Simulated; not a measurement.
## Random alloy of the zinc-blende GaP-InP line, x = 0.625 (64 atoms): a reference run and its variants

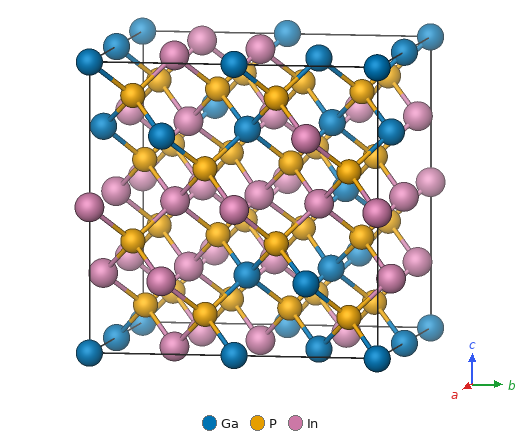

The cell (gallium blue, phosphorus orange, indium pink). Bonds to atoms that aren't drawn are left out. Some periodic images of atoms are drawn too.

The cell holds 64 atoms: 12 Ga, 32 P and 20 In. Cell: a = 11.582 Å, b = 11.582 Å, c = 11.582 Å, α = 90.0°, β = 90.0°, γ = 90.0°. It derives from GaP (zinc-blende GaP-InP) and InP, repeated 2×2×2. Zinc-blende GaP-InP: 64 atoms, 20 of 32 Ga sites given to In at random, cell and internal coordinates interpolated linearly between the end members (Vegard's rule); not relaxed, displaced by a Gaussian of 0.02 Å. Lattice constants are starting values near those of PBE.

Geometry: as in the input.

Reference run: Kohn-Sham DFT, PBE, PAW (set soft_2), plane waves, cutoff 420 eV, Γ point, fermi-dirac smearing of 0.025 eV.

| Item | Value |
| --- | --- |
| r.m.s. force component | 0.5157 eV/Å |
| pressure | 0.964 GPa |
| gap (highest filled to lowest empty level) | 0.6331 eV |
| SCF cycles | 8 |
| time | 14 s on 8 threads of Arm Neoverse V2, shared host |

Q: Estimate how much each variant changes the results, and its time and memory.
- functional HSE06
- functional r2SCAN (500 eV)
- functional LDA
- functional HSE06, support functions
- functional PBE0
- functional PBEsol
- functional B3LYP
- hamiltonian.xc = "pbesol"

Differences are against the plane-wave reference (Kohn-Sham DFT, PBE, PAW (set soft_2), plane waves), whose r.m.s. force component is 0.516 eV/Å. Times are for 8 threads of Arm Neoverse V2, shared host. The reference's time includes grids, which some other runs skip.

```
                                run  Δ force, r.m.s. (meV/Å)  share of r.m.s. force (%)  Δ pressure (GPa)  Δ gap (eV)  cycles     time  host memory (GiB)
                          reference                        -                          -                 -           -       8     14 s                1.9
                   functional HSE06                     17.5                       3.40             -1.88       0.847      24  3.6 min                4.6
         functional r2SCAN (500 eV)                     25.3                       4.90             -1.86       0.429       9     35 s                4.3
                     functional LDA                     38.7                       7.51             -4.45      -0.222       9     13 s                1.7
functional HSE06, support functions                     17.3                       3.36             -1.88       0.848      16   11 min                 11
                    functional PBE0                     20.2                       3.92             -2.11        1.52      24  3.8 min                4.6
                  functional PBEsol                     20.6                       4.00             -2.66     -0.0871       8     13 s                1.9
                   functional B3LYP                     26.2                       5.08             0.923        1.08      22  3.4 min                4.6
          hamiltonian.xc = "pbesol"                     20.6                       4.00             -2.66     -0.0871       8     12 s                1.9
```

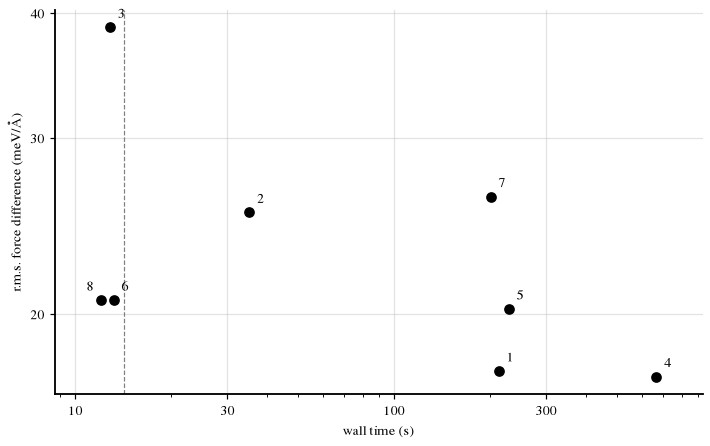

Force difference from the reference against wall time; the dashed line marks the reference's time. Points: 1 functional HSE06; 2 functional r2SCAN (500 eV); 3 functional LDA; 4 functional HSE06, support functions; 5 functional PBE0; 6 functional PBEsol; 7 functional B3LYP; 8 hamiltonian.xc = "pbesol".

Among the changes of functional, dispersion, potentials or spin set against this reference that can be judged, functional LDA moves the forces most, by 39 meV/Å r.m.s. (7.5 %). Left aside here: functional HSE06, support functions (17 meV/Å) and hamiltonian.xc = "pbesol" (21 meV/Å). The gap changes by +0.85 eV with HSE06. 

[Logs are printed without paths, hosts, clocks, repeated set-up lines and the standing remarks that a program may print on its own settings, such as how far it seeks lower states.]

[Hosts, paths, dates, database ids (printed as entryN), source tags and the programs' standing remarks are cut or masked in the printed files.]
